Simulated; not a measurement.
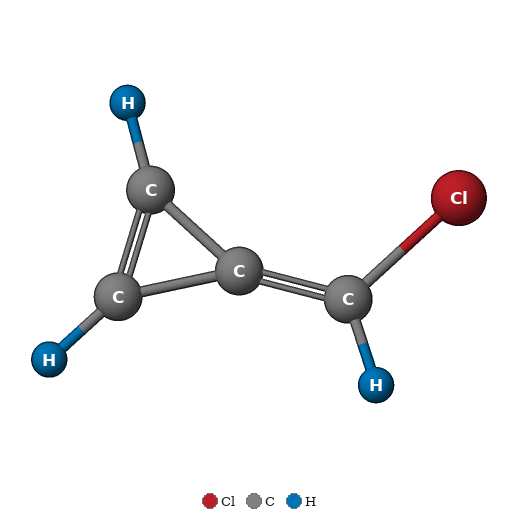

Starting geometry of the run.

Input:

```yaml
crystal:
  periodic: [false, false, false]
  atoms:
    - {symbol: Cl, position_ang: [-1.793577, 0.903632, 1.792291]}
    - {symbol: C, position_ang: [-0.542405, 1.134515, 0.613663]}
    - {symbol: C, position_ang: [0.017163, 0.112320, -0.003009]}
    - {symbol: C, position_ang: [0.939392, -0.465910, -0.930956]}
    - {symbol: C, position_ang: [0.168081, -1.286343, -0.258577]}
    - {symbol: H, position_ang: [-0.273003, 2.164469, 0.437985]}
    - {symbol: H, position_ang: [1.716951, -0.324131, -1.663309]}
    - {symbol: H, position_ang: [-0.140403, -2.295652, -0.043889]}
basis:
  gaussian: {orbitals: "6-31G*"}
magnetization: {spin_polarized: true, initial_magnetization: 0}
hamiltonian: {xc: {name: PBE}, dispersion: d3bj}
md: {timestep: 0.5 fs, n_steps: 30, ensemble: nvt_langevin, temperature: 500, initial_velocities: maxwell_boltzmann, friction: 0.01, seed: 48}
```

Command:

```sh
dft run in.yaml --threads 2 --pin off --events-out ev --progress --plain --max-ram 4352MiB
```

Result (its end):

```
mean field -16704.73410182 eV, -613.8876553664 hartree, gradient 2.2e-5 eV, S^2 0.000000; 1 other end points of the search recorded, 0 dependent functions left out
the calculation of the forces begins
reference -16704.73412580 eV, -613.8876562478 hartree; 22, 22 occupied and 63, 63 virtual orbitals, 1007 factors
md step    30: t =    15.00 fs  T =   210.1 K  F+E_penalty+E_count = -16704.90778272 eV  E_kin = 0.217230 eV  (55 SCF iters)
Total energy: -16704.90780671 eV, -613.8940389033 hartree
Atom 0 at    -1.817637     0.882726     1.758532 Å, force    -0.634018     0.135040     0.410746 eV/Å
Atom 1 at    -0.618107     1.222108     0.534731 Å, force     0.128549    -0.654309     0.551796 eV/Å
Atom 2 at     0.084639     0.173512     0.091047 Å, force    -0.304271    -0.847840    -1.003835 eV/Å
Atom 3 at     0.945629    -0.409416    -0.897117 Å, force     0.756920     0.139723    -0.033570 eV/Å
Atom 4 at     0.228282    -1.309090    -0.209583 Å, force     0.284546     1.510685    -0.523408 eV/Å
Atom 5 at    -0.495000     2.290091     0.356976 Å, force     0.369711    -0.114541    -0.188384 eV/Å
Atom 6 at     1.717051    -0.131456    -1.649754 Å, force    -0.588389    -0.453063     0.329316 eV/Å
Atom 7 at    -0.091217    -2.357991    -0.233593 Å, force    -0.013049     0.284305     0.457338 eV/Å
Dipole moment:     0.449338    -0.264876    -0.491975 e Å
```

The run converged.

Timing: the run behind this (8 atoms in its input) needed 57 s (wall time) on 2 threads of Arm Neoverse V2. The host was shared with other jobs. The program was a development build.
